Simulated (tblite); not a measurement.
# Geometry relaxation of C6H10Cl2SSi

System: C6H10Cl2SSi.
Method: GFN2-xTB geometry optimisation, gas phase (tblite 0.8.0).

It belongs to a series of runs on one base structure; here: H on C replaced by C(S)CH3.

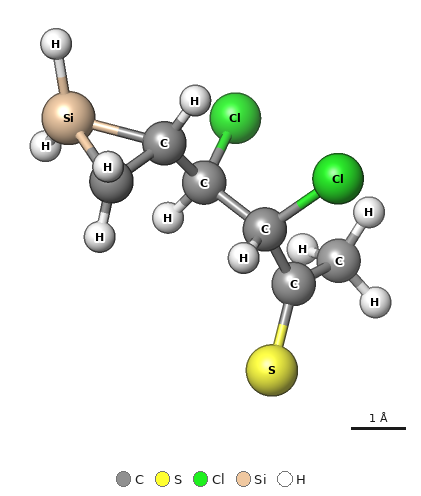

*The input geometry (ball-and-stick view, seen at a tilt).*

Bond lengths as drawn: C–C 1.49 to 1.55 Å, C–Cl 1.80 Å, C–H 1.08 to 1.11 Å, C–S 1.68 Å, C–Si 1.85 to 1.88 Å and H–Si 1.48 Å.

The input
```
{"job": {"kind": "relax", "xc": "GFN2-xTB", "basis": "xTB"}, "charge": 0, "multiplicity": 1}
C      2.944600     0.766200     0.903400
C      2.155800     0.610200    -0.394300
S      2.504000     1.640900    -1.671200
C      1.013500    -0.387500    -0.499100
Cl     1.626400    -2.034600    -0.093700
C     -0.240700     0.028200     0.312500
Cl    -0.023600    -0.142000     2.087600
C     -1.448100    -0.760700    -0.078300
C     -2.172300    -0.468200    -1.359700
Si    -3.153100     0.004200     0.132400
H      3.960000     1.093000     0.707900
H      2.441700     1.518600     1.530500
H      2.982900    -0.168000     1.469800
H      0.727200    -0.470500    -1.548000
H     -0.406800     1.108600     0.149600
H     -1.407500    -1.801400     0.242400
H     -2.573000    -1.293800    -1.927700
H     -1.853400     0.359000    -1.977100
H     -4.076800    -0.984100     0.721500
H     -3.005700     1.392500     0.637600
```

The first line tells a small driver script what to run in tblite; the rest is the geometry in Å.

Run on 1 CPU thread, shared host.

Launched with:
```bash
OMP_NUM_THREADS=1 python <driver script> task.json out
```

Output
```
step      E/eV     max force
  0    -869.22814    1.936
  1    -869.36573    0.697
  2    -869.42849    0.632
  3    -869.46621    0.386
  4    -869.49639    0.450
  5    -869.52415    0.356
  6    -869.54580    0.410
  7    -869.55859    0.295
  8    -869.56750    0.193
  9    -869.57600    0.186
 10    -869.58352    0.214
 11    -869.58908    0.152
 12    -869.59283    0.124
 13    -869.59554    0.114
 14    -869.59756    0.109
 15    -869.59904    0.090
 16    -869.60026    0.079
 17    -869.60158    0.112
 18    -869.60303    0.122
 19    -869.60436    0.083
 20    -869.60551    0.075
 21    -869.60669    0.072
 22    -869.60809    0.090
 23    -869.60970    0.098
 24    -869.61127    0.092
 25    -869.61259    0.096
 26    -869.61368    0.075
 27    -869.61459    0.068
 28    -869.61532    0.066
 29    -869.61599    0.066
 30    -869.61683    0.082
 31    -869.61795    0.082
 32    -869.61927    0.084
 33    -869.62045    0.075
 34    -869.62131    0.086
 35    -869.62207    0.083
 36    -869.62296    0.072
 37    -869.62401    0.083
 38    -869.62506    0.078
 39    -869.62596    0.084
 40    -869.62680    0.063
 41    -869.62767    0.074
 42    -869.62858    0.067
 43    -869.62940    0.080
 44    -869.63008    0.072
 45    -869.63072    0.055
 46    -869.63138    0.057
 47    -869.63212    0.072
 48    -869.63285    0.083
 49    -869.63351    0.064
 50    -869.63411    0.055
 51    -869.63470    0.067
 52    -869.63531    0.083
 53    -869.63587    0.066
 54    -869.63630    0.043
 55    -869.63661    0.037
 56    -869.63690    0.057
 57    -869.63721    0.063
 58    -869.63747    0.054
 59    -869.63779    0.042
 60    -869.63813    0.038
 61    -869.63852    0.052
 62    -869.63895    0.059
 63    -869.63955    0.071
 64    -869.64020    0.075
 65    -869.64109    0.085
 66    -869.64245    0.090
 67    -869.64401    0.138
 68    -869.64304    0.216
 69    -869.64693    0.102
 70    -869.64804    0.062
 71    -869.64950    0.078
 72    -869.65102    0.098
 73    -869.65259    0.086
 74    -869.65390    0.075
 75    -869.65452    0.092
 76    -869.65521    0.100
 77    -869.65601    0.081
 78    -869.65813    0.104
 79    -869.65876    0.079
 80    -869.65980    0.068
 81    -869.66061    0.049
 82    -869.66145    0.053
 83    -869.66225    0.059
 84    -869.66301    0.057
 85    -869.66398    0.059
 86    -869.66464    0.057
 87    -869.66536    0.048
 88    -869.66587    0.040
 89    -869.66622    0.041
 90    -869.66654    0.037
 91    -869.66696    0.033
 92    -869.66745    0.039
 93    -869.66788    0.044
 94    -869.66802    0.052
 95    -869.66826    0.035
 96    -869.66836    0.028
 97    -869.66851    0.018
 98    -869.66859    0.018
 99    -869.66870    0.028
100    -869.66879    0.022
101    -869.66890    0.021
102    -869.66903    0.023
103    -869.66916    0.024
104    -869.66926    0.024
105    -869.66936    0.025
106    -869.66948    0.026
107    -869.66964    0.031
108    -869.66982    0.034
109    -869.66997    0.026
110    -869.67009    0.022
111    -869.67021    0.023
112    -869.67037    0.033
113    -869.67059    0.044
114    -869.67087    0.052
115    -869.67115    0.039
116    -869.67142    0.042
117    -869.67164    0.038
118    -869.67188    0.034
119    -869.67215    0.029
120    -869.67236    0.029
121    -869.67253    0.030
122    -869.67270    0.031
123    -869.67288    0.034
124    -869.67303    0.028
125    -869.67313    0.018
126    -869.67319    0.012
127    -869.67323    0.011
128    -869.67327    0.015
129    -869.67332    0.013
130    -869.67336    0.014
131    -869.67339    0.013
132    -869.67341    0.015
133    -869.67344    0.015
134    -869.67348    0.016
135    -869.67353    0.016
136    -869.67358    0.015
137    -869.67365    0.018
138    -869.67372    0.017
139    -869.67379    0.016
140    -869.67385    0.015
141    -869.67389    0.013
142    -869.67392    0.012
143    -869.67395    0.018
144    -869.67399    0.021
145    -869.67404    0.015
146    -869.67408    0.015
147    -869.67411    0.016
148    -869.67415    0.015
149    -869.67418    0.014
150    -869.67420    0.010
```

Trajectory as extended XYZ (Å, eV, eV/Å), 5 of the 151 frames kept, from step=0 to step=150
```
20
Properties=species:S:1:pos:R:3:forces:R:3 step=0 energy=-869.22814
C     2.9446    0.7662    0.9034   -0.8170  -0.3790  -0.5360
C     2.1558    0.6102   -0.3943    0.6020   0.8670  -0.1460
S     2.5040    1.6409   -1.6712   -0.5670  -1.2490   1.2920
C     1.0135   -0.3875   -0.4991    0.8160   0.5720   0.1400
Cl    1.6264   -2.0346   -0.0937   -0.2090   0.2590   0.2080
C    -0.2407    0.0282    0.3125    0.1700   0.0110  -0.2600
Cl   -0.0236   -0.1420    2.0876    0.2150  -0.0110  -0.2320
C    -1.4481   -0.7607   -0.0783    0.3230  -0.4200   0.8650
C    -2.1723   -0.4682   -1.3597   -0.4690   0.1620  -1.0270
Si   -3.1531    0.0042    0.1324   -0.9060   0.6290   1.5910
H     3.9600    1.0930    0.7079   -0.0510   0.1400  -0.1460
H     2.4417    1.5186    1.5305    0.1450  -0.2090  -0.2240
H     2.9829   -0.1680    1.4698   -0.1420   0.1070  -0.1540
H     0.7272   -0.4705   -1.5480   -0.1720   0.1460  -0.0660
H    -0.4068    1.1086    0.1496    0.1280  -0.3300  -0.0980
H    -1.4075   -1.8014    0.2424    0.3410   0.0820  -0.4300
H    -2.5730   -1.2938   -1.9277    0.3940  -0.1270  -0.1580
H    -1.8534    0.3590   -1.9771    0.3750  -0.1920  -0.0850
H    -4.0768   -0.9841    0.7215    0.1360   0.4920  -0.2630
H    -3.0057    1.3925    0.6376   -0.3100  -0.5510  -0.2720
20
Properties=species:S:1:pos:R:3:forces:R:3 step=38 energy=-869.62506
C     2.9479    0.6916    0.8520    0.0070  -0.0120  -0.0540
C     2.1390    0.5995   -0.3853   -0.0260  -0.0220  -0.0240
S     2.3447    1.6120   -1.6432    0.0110   0.0040   0.0290
C     1.0181   -0.3863   -0.4678    0.0070  -0.0500   0.0330
Cl    1.5062   -2.0145    0.1036    0.0090   0.0560   0.0160
C    -0.2263    0.0912    0.3048    0.0060   0.0170  -0.0160
Cl    0.0835    0.0965    2.0693   -0.0200  -0.0180  -0.0230
C    -1.4287   -0.7420   -0.0022    0.0350  -0.0230  -0.0660
C    -2.1477   -0.4013   -1.3176   -0.0270   0.0160  -0.0150
Si   -3.1739   -0.0469    0.2231   -0.0180  -0.0100  -0.0150
H     3.9211    1.1214    0.6316    0.0340   0.0230   0.0090
H     2.4401    1.3509    1.5609    0.0150  -0.0410  -0.0100
H     3.0585   -0.2830    1.3223    0.0160   0.0180   0.0150
H     0.7172   -0.5125   -1.5138    0.0090   0.0310   0.0410
H    -0.4090    1.1333    0.0279    0.0220   0.0400   0.0130
H    -1.2458   -1.7978    0.1575   -0.0080  -0.0340   0.0280
H    -2.3738   -1.2390   -1.9626   -0.0100  -0.0030   0.0300
H    -1.7201    0.4171   -1.8819   -0.0080   0.0120   0.0090
H    -4.1959   -1.0060    0.5863   -0.0290   0.0160   0.0170
H    -3.2602    1.3265    0.6813   -0.0240  -0.0210  -0.0180
20
Properties=species:S:1:pos:R:3:forces:R:3 step=75 energy=-869.65452
C     3.0861    0.6129    0.8059   -0.0110  -0.0140   0.0220
C     2.1323    0.6081   -0.3238   -0.0270   0.0430  -0.0010
S     2.1449    1.7507   -1.4831    0.0140   0.0000  -0.0130
C     1.0313   -0.4031   -0.3731   -0.0100   0.0350  -0.0090
Cl    1.4746   -1.9532    0.3941   -0.0120   0.0050   0.0160
C    -0.2629    0.1517    0.2635    0.0010  -0.0190   0.0030
Cl   -0.0420    0.3144    2.0360    0.0090   0.0210  -0.0090
C    -1.4547   -0.7023   -0.0278    0.0060   0.0020  -0.0220
C    -2.1890   -0.4106   -1.3467    0.0300  -0.0090   0.0020
Si   -3.2248   -0.0539    0.1837    0.0170  -0.0010   0.0190
H     3.8368    1.3884    0.6631   -0.0440  -0.0720   0.0360
H     2.5326    0.8002    1.7317    0.0610  -0.0260  -0.0420
H     3.5617   -0.3641    0.9118    0.0010   0.0740  -0.0100
H     0.7956   -0.6317   -1.4175   -0.0210   0.0150   0.0020
H    -0.4195    1.1673   -0.1150    0.0430  -0.0260   0.0260
H    -1.2617   -1.7527    0.1643   -0.0230   0.0140   0.0220
H    -2.3765   -1.2587   -1.9895    0.0150   0.0020   0.0090
H    -1.7925    0.4313   -1.8993   -0.0210  -0.0370  -0.0690
H    -4.1864   -1.0316    0.6510   -0.0270   0.0200  -0.0310
H    -3.3913    1.3475    0.5166    0.0000  -0.0250   0.0470
20
Properties=species:S:1:pos:R:3:forces:R:3 step=112 energy=-869.67037
C     3.1200    0.5660    0.7982   -0.0020   0.0090  -0.0120
C     2.1174    0.6490   -0.2868   -0.0090   0.0190   0.0110
S     2.1111    1.8498   -1.3847   -0.0050   0.0100   0.0020
C     1.0173   -0.3616   -0.3624    0.0110  -0.0130   0.0030
Cl    1.4580   -1.9085    0.4114   -0.0120  -0.0060   0.0070
C    -0.2875    0.1850    0.2538    0.0140   0.0100  -0.0030
Cl   -0.0641    0.4302    2.0160    0.0080  -0.0210   0.0070
C    -1.4671   -0.6967   -0.0042    0.0120   0.0030   0.0040
C    -2.1861   -0.4818   -1.3457   -0.0170   0.0120   0.0000
Si   -3.2335   -0.0251    0.1534    0.0100  -0.0050  -0.0070
H     3.7426    1.4566    0.8069   -0.0010   0.0050   0.0020
H     2.6231    0.4435    1.7613   -0.0150   0.0020  -0.0060
H     3.7524   -0.3103    0.6513    0.0060  -0.0320  -0.0050
H     0.7975   -0.5874   -1.4109   -0.0090  -0.0010   0.0000
H    -0.4534    1.1826   -0.1630   -0.0070   0.0130  -0.0060
H    -1.2725   -1.7325    0.2506    0.0030  -0.0030   0.0180
H    -2.3897   -1.3746   -1.9206    0.0080   0.0020   0.0180
H    -1.7743    0.3006   -1.9695   -0.0080   0.0000  -0.0080
H    -4.2512   -0.9535    0.6039    0.0150  -0.0010  -0.0090
H    -3.3653    1.3795    0.4873   -0.0020  -0.0040  -0.0160
20
Properties=species:S:1:pos:R:3:forces:R:3 step=150 energy=-869.67420
C     3.1359    0.5329    0.7726   -0.0030   0.0010  -0.0060
C     2.1015    0.6845   -0.2738   -0.0040  -0.0040  -0.0040
S     2.0613    1.9494   -1.2967   -0.0010  -0.0030   0.0090
C     0.9977   -0.3200   -0.3716   -0.0010   0.0000  -0.0010
Cl    1.4380   -1.8980    0.3356    0.0020  -0.0050   0.0040
C    -0.2946    0.2078    0.2868    0.0000   0.0020   0.0030
Cl   -0.0310    0.4060    2.0482   -0.0040   0.0020   0.0000
C    -1.4712   -0.6805    0.0398    0.0020  -0.0010  -0.0040
C    -2.1509   -0.5353   -1.3319    0.0050   0.0010   0.0020
Si   -3.2445   -0.0149    0.1108   -0.0030   0.0050   0.0030
H     3.7883    1.4017    0.7905    0.0000  -0.0040   0.0030
H     2.6588    0.4000    1.7451    0.0040   0.0030  -0.0010
H     3.7288   -0.3635    0.5832    0.0010   0.0050  -0.0010
H     0.7584   -0.5056   -1.4237   -0.0010   0.0020  -0.0020
H    -0.4762    1.2132   -0.1050    0.0040   0.0000  -0.0010
H    -1.2848   -1.7024    0.3515    0.0020  -0.0030  -0.0030
H    -2.3269   -1.4573   -1.8676   -0.0040   0.0000   0.0040
H    -1.7285    0.2209   -1.9804    0.0010   0.0020  -0.0010
H    -4.2646   -0.9329    0.5750    0.0000   0.0000   0.0000
H    -3.4008    1.4049    0.3576    0.0000  -0.0040  -0.0050
```

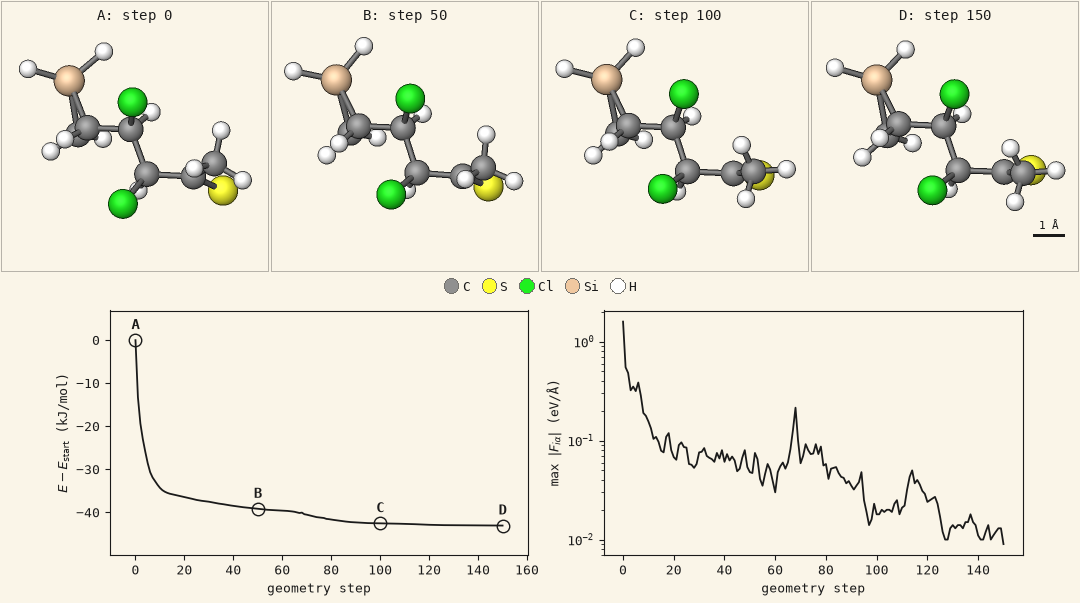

*Frames of the relaxation (ball-and-stick view, seen at a tilt) above the curves, on which the letters mark them (steps are counted from 0).*

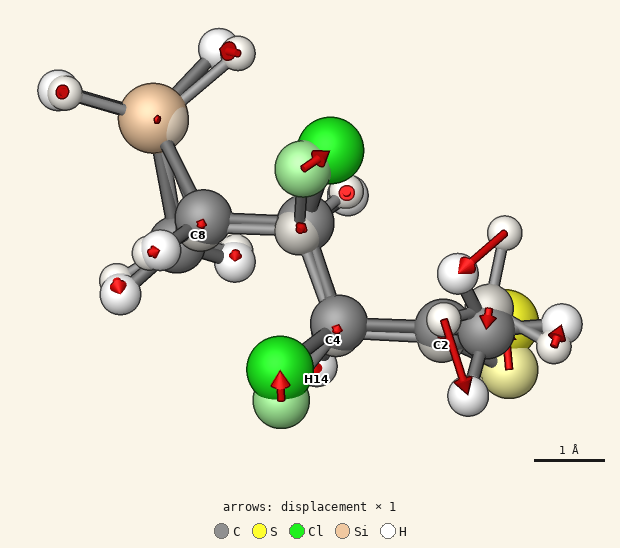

*Start (faint) and end (solid) with the displacements as red arrows, at true length (ball-and-stick view, seen at a tilt). The two geometries are laid on each other by the best rigid fit.*

Over 150 geometry steps the energy falls by 43.0 kJ/mol. The largest force component goes from 1.6 to 0.009 eV/Å. H13 moves most after the best rigid fit: 1.18 Å. By element the largest moves are H 1.18 Å, S 0.67 Å, Cl 0.54 Å, C 0.33 Å, Si 0.10 Å. Distances before and after: C2–S3 1.678 → 1.627 Å, C1–C2 1.527 → 1.479 Å, C8–C9 1.501 → 1.538 Å, C9–Si10 1.847 → 1.884 Å. Among the angles that change: C8–Si10–H20 109.2° → 116.8°, C8–Si10–H19 109.9° → 116.6°, Si10–C9–H17 115.1° → 121.4°. (Atoms are counted from 1 in the order of the input.)

Results in brief

```json
{"quantity": "outcome", "value": "converged"}
{"quantity": "total energy", "value": "−869.6742 eV"}
{"quantity": "wall time", "value": "3.5 s"}
{"quantity": "peak memory", "value": "0.18 GiB"}
```

Hardware: one thread of Arm Neoverse N1. The machine was shared with other jobs.
